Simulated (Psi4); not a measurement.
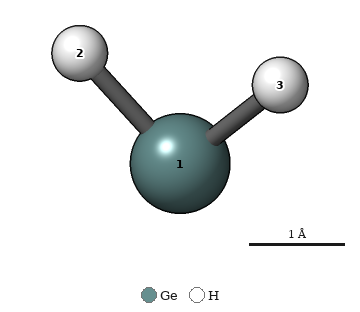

Fig. 1: The input geometry (ball-and-stick view, seen at a tilt; atoms are numbered from 1 in the order of the input). Sticks mark near contacts.

## Run report: GeH₂, property calculation (part 1 of 2)

- system: GeH₂, SMILES [H][Ge][H]
- method: OMP2/aug-cc-pVDZ, RHF, ZORA (Psi4 1.11)

The run did not end well. The geometry comes from this level: GFN2-xTB.

**Output**
```
Psi4 1.11 release

Relativistic analytic gradients are not implemented yet, re-routing to finite differences.
    For method 'OMP2', SCF Algorithm Type (re)set to DISK_DF.

   => Loading Basis Set <=

    Name: AUG-CC-PVDZ
    Role: ORBITAL
    Keyword: BASIS

         ---------------------------------------------------------
                                   SCF
                              RHF Reference
                        1 Threads,   1525 MiB Core
         ---------------------------------------------------------

  ==> Geometry <==

    Molecular point group: c1
    Full point group: C1

    Geometry (in Bohr), charge = 0, multiplicity = 1:

       Center              X                  Y                   Z               Mass
    ------------   -----------------  -----------------  -----------------  -----------------
         GE           0.008673840000    -0.017102020000    -1.475913900000    73.921177761000
         H            2.076506650000    -0.033674920000     0.752942480000     1.007825032230
         H           -2.085180500000     0.050776940000     0.722971420000     1.007825032230

  Running in c1 symmetry.

  Rotational constants: A =      6.89445  B =      0.37126  C =      0.35229 [cm^-1]
  Rotational constants: A = 206690.32907  B =  11130.12862  C =  10561.40443 [MHz]
  Nuclear repulsion =   21.301569508545281

  Charge       = 0
  Multiplicity = 1
  Electrons    = 34
  Nalpha       = 17
  Nbeta        = 17

  ==> Algorithm <==

  SCF Algorithm Type is DISK_DF.
  DIIS enabled.
  MOM disabled.
  Fractional occupation disabled.
  Guess Type is SAD.
  Energy threshold   = 1.00e-08
  Density threshold  = 1.00e-08
  Integral threshold = 1.00e-12

  ==> Primary Basis <==

  Basis Set: AUG-CC-PVDZ
    Blend: AUG-CC-PVDZ
    Number of shells: 24
    Number of basis functions: 54
    Number of Cartesian functions: 57
    Spherical Harmonics?: true
    Max angular momentum: 2

   => Loading Basis Set <=

    Name: (AUG-CC-PVDZ AUX)
    Role: JKFIT
    Keyword: DF_BASIS_SCF

  ==> Integral Setup <==

  ==> DiskDFJK: Density-Fitted J/K Matrices <==

    J tasked:                  Yes
    K tasked:                  Yes
    wK tasked:                  No
    Integrals threads:           1
    Memory [MiB]:             1144
    Algorithm:                Core
    Integral Cache:           SAVE
    Schwarz Cutoff:          1E-12
    Fitting Condition:       1E-10

   => Auxiliary Basis Set <=

  Basis Set: (AUG-CC-PVDZ AUX)
    Blend: AUG-CC-PVDZ-JKFIT
    Number of shells: 76
    Number of basis functions: 258
    Number of Cartesian functions: 309
    Spherical Harmonics?: true
    Max angular momentum: 3

 OEINTS: Using relativistic (ZORA) kinetic integrals.

        ____  ____  ___  ___
       /_  / / __ \/ _ \/ _ |
        / /_/ /_/ / , _/ __ |
       /___/\____/_/|_/_/ |_|
      ========================

  ==> ZORA Details <==
    Total number of grid points: 749974
    Total number of batches: 5116
    Using 1 thread(s)

  Minimum eigenvalue in the overlap matrix is 1.9784657825E-03.
  Reciprocal condition number of the overlap matrix is 3.6002693417E-04.
    Using symmetric orthogonalization.

  ==> Pre-Iterations <==

  SCF Guess: Superposition of Atomic Densities via on-the-fly atomic UHF (no occupation information).

   -------------------------
    Irrep   Nso     Nmo
   -------------------------
     A         54      54
   -------------------------
    Total      54      54
   -------------------------

  ==> Iterations <==

                           Total Energy        Delta E     RMS |[F,P]|

   @DF-RHF iter SAD: -2102.59759221781633   -2.10260e+03   0.00000e+00
   @DF-RHF iter   1: -2106.51517594491952   -3.91758e+00   1.87923e-02 DIIS/ADIIS
   @DF-RHF iter   2: -2107.00336295480474   -4.88187e-01   6.26834e-03 DIIS/ADIIS
   @DF-RHF iter   3: -2107.04367875115895   -4.03158e-02   4.57296e-04 DIIS/ADIIS
   @DF-RHF iter   4: -2107.04456393488226   -8.85184e-04   1.02641e-04 DIIS/ADIIS
   @DF-RHF iter   5: -2107.04463638878678   -7.24539e-05   2.36968e-05 DIIS
   @DF-RHF iter   6: -2107.04464045680925   -4.06802e-06   3.70109e-06 DIIS
   @DF-RHF iter   7: -2107.04464054075925   -8.39500e-08   4.93547e-07 DIIS
   @DF-RHF iter   8: -2107.04464054200025   -1.24101e-09   4.86382e-08 DIIS
   @DF-RHF iter   9: -2107.04464054201571   -1.54614e-11   1.00375e-08 DIIS
   @DF-RHF iter  10: -2107.04464054201617   -4.54747e-13   1.47950e-09 DIIS
  Energy and wave function converged.

  ==> Post-Iterations <==

    Orbital Energies [Eh]
    ---------------------

    Doubly Occupied:

       1A   -416.536593     2A    -53.723412     3A    -47.002755
       4A    -47.001049     5A    -47.000587     6A     -7.448639
       7A     -5.295550     8A     -5.287942     9A     -5.285317
      10A     -1.566624    11A     -1.562950    12A     -1.559872
      13A     -1.554456    14A     -1.549837    15A     -0.681915
      16A     -0.425592    17A     -0.346441

    Virtual:

      18A     -0.005303    19A      0.040951    20A      0.058942
      21A      0.070373    22A      0.088185    23A      0.091919
      24A      0.145239    25A      0.171770    26A      0.194665
      27A      0.207724    28A      0.208300    29A      0.208649
      30A      0.338188    31A      0.341300    32A      0.366325
      33A      0.390891    34A      0.445584    35A      0.446721
      36A      0.461422    37A      0.509291    38A      0.536070
      39A      0.634358    40A      0.648354    41A      0.687162
      42A      0.745822    43A      0.754582    44A      0.774656
      45A      0.930473    46A      1.004298    47A      1.108976
      48A      1.251726    49A      1.834943    50A      1.895002
      51A      1.946936    52A      1.987872    53A      2.116864
      54A      2.191320

    Final Occupation by Irrep:
              A
    DOCC [    17 ]
    NA   [    17 ]
    NB   [    17 ]

  @DF-RHF Final Energy: -2107.04464054201617

   => Energetics <=

    Nuclear Repulsion Energy =             21.3015695085452812
    One-Electron Energy =               -2969.0333532493873463
    Two-Electron Energy =                 840.6871431988261065
    Total Energy =                      -2107.0446405420161682

Computation Completed

Properties will be evaluated at   0.000000,   0.000000,   0.000000 [a0]

Properties computed using the SCF density matrix

 Multipole Moments:

 ------------------------------------------------------------------------------------
     Multipole            Electronic (a.u.)      Nuclear  (a.u.)        Total (a.u.)
 ------------------------------------------------------------------------------------

 L = 1.  Multiply by 2.5417464519 to convert [e a0] to [Debye]
 Dipole X            :         -0.2699411            0.2688890           -0.0010520
 Dipole Y            :          0.5291335           -0.5301626           -0.0010291
 Dipole Z            :         45.6617237          -45.7533309           -0.0916072
 Magnitude           :                                                    0.0916190

 ------------------------------------------------------------------------------------

	total time  =          6 seconds =       0.10 minutes
  Constructing Basis Sets for DFOCC...

   => Loading Basis Set <=

    Name: (AUG-CC-PVDZ AUX)
    Role: JKFIT
    Keyword: DF_BASIS_SCF

   => Loading Basis Set <=

    Name: (AUG-CC-PVDZ AUX)
    Role: RIFIT
    Keyword: DF_BASIS_CC

  Module DFOCC Options:
  ----------------------------------------------------------------------------
  ACTIVE                        => (empty)
  BASIS_RELATIVISTIC            => (empty)
  BENCH                         => (empty)
  CC_DIIS_MAX_VECS              => (empty)
  CC_DIIS_MIN_VECS              => (empty)
  CC_LAMBDA                     => (empty)
  CC_MAXITER                    => (empty)
  CC_TYPE                       => (empty)
  CHOLESKY                      => FALSE           !
  CHOLESKY_TOLERANCE            => (empty)
  CI_TYPE                       => (empty)
  COMPUT_S2                     => (empty)
  CUBEPROP_BASIS_FUNCTIONS      => (empty)
  CUBEPROP_FILEPATH             => (empty)
  CUBEPROP_ISOCONTOUR_THRESHOLD => (empty)
  CUBEPROP_ORBITALS             => (empty)
  CUBEPROP_TASKS                => (empty)
  CUBIC_BASIS_TOLERANCE         => (empty)
  CUBIC_BLOCK_MAX_POINTS        => (empty)
  CUBIC_GRID_OVERAGE            => (empty)
  CUBIC_GRID_SPACING            => (empty)
  CUTOFF                        => (empty)
  DDX                           => (empty)
  DEBUG                         => (empty)
  DERTYPE                       => (empty)
  DF_BASIS_CC                   => (empty)
  DIE_IF_NOT_CONVERGED          => (empty)
  DKH_ORDER                     => (empty)
  DOCC                          => (empty)
  DO_DIIS                       => (empty)
  DO_LEVEL_SHIFT                => (empty)
  DO_SCS                        => FALSE           !
  DO_SOS                        => FALSE           !
  E3_SCALE                      => (empty)
  EKT_IP                        => (empty)
  EXTERNAL_POTENTIAL_SYMMETRY   => (empty)
  E_CONVERGENCE                 => 1e-06           !
  FREEZE_CORE                   => 1               !
  FREEZE_CORE_POLICY            => (empty)
  FROZEN_DOCC                   => (empty)
  FROZEN_UOCC                   => (empty)
  HESS_TYPE                     => (empty)
  INTEGRAL_CUTOFF               => (empty)
  INTEGRAL_PACKAGE              => (empty)
  LEVEL_SHIFT                   => (empty)
  LINEQ_SOLVER                  => (empty)
  LITERAL_CFOUR                 => (empty)
  LS_THC_BASIS_TOLERANCE        => (empty)
  LS_THC_DF                     => (empty)
  LS_THC_PRUNING_SCHEME         => (empty)
  LS_THC_RADIAL_POINTS          => (empty)
  LS_THC_SPHERICAL_POINTS       => (empty)
  LS_THC_S_EPSILON              => (empty)
  LS_THC_WEIGHTS_TOLERANCE      => (empty)
  MAT_NUM_COLUMN_PRINT          => (empty)
  MAX_MOGRAD_CONVERGENCE        => (empty)
  MAX_RADIAL_MOMENT             => (empty)
  MBIS_D_CONVERGENCE            => (empty)
  MBIS_MAXITER                  => (empty)
  MBIS_PRUNING_SCHEME           => (empty)
  MBIS_RADIAL_POINTS            => (empty)
  MBIS_SPHERICAL_POINTS         => (empty)
  MOLDEN_WITH_VIRTUAL           => (empty)
  MOLDEN_WRITE                  => (empty)
  MO_DIIS_NUM_VECS              => (empty)
  MO_MAXITER                    => (empty)
  MO_STEP_MAX                   => (empty)
  MP2_AMP_TYPE                  => (empty)
  MP2_OS_SCALE                  => (empty)
  MP2_SOS_SCALE                 => (empty)
  MP2_SOS_SCALE2                => (empty)
  MP2_SS_SCALE                  => (empty)
  MP2_TYPE                      => DF              !
  MP_TYPE                       => (empty)
  NAT_ORBS                      => FALSE           !
  NUM_FROZEN_DOCC               => (empty)
  NUM_FROZEN_UOCC               => (empty)
  NUM_GPUS                      => (empty)
  OCC_ORBS_PRINT                => (empty)
  OEPROP                        => (empty)
  OO_SCALE                      => (empty)
  OPT_METHOD                    => (empty)
  ORBITAL_OPTIMIZER_PACKAGE     => (empty)
  ORB_OPT                       => TRUE            !
  ORB_RESP_SOLVER               => (empty)
  ORTH_TYPE                     => (empty)
  PARENT_SYMMETRY               => (empty)
  PCG_BETA_TYPE                 => (empty)
  PCG_CONVERGENCE               => (empty)
  PCG_MAXITER                   => (empty)
  PCM                           => (empty)
  PE                            => (empty)
  PPL_TYPE                      => (empty)
  PRINT                         => (empty)
  PRINT_NOONS                   => (empty)
```

Run time: the Psi4 run behind this (3 atoms in its input) lasted 8.7 s of wall time on one thread of AMD EPYC 7B13 (Zen 3). The host was shared with other jobs.
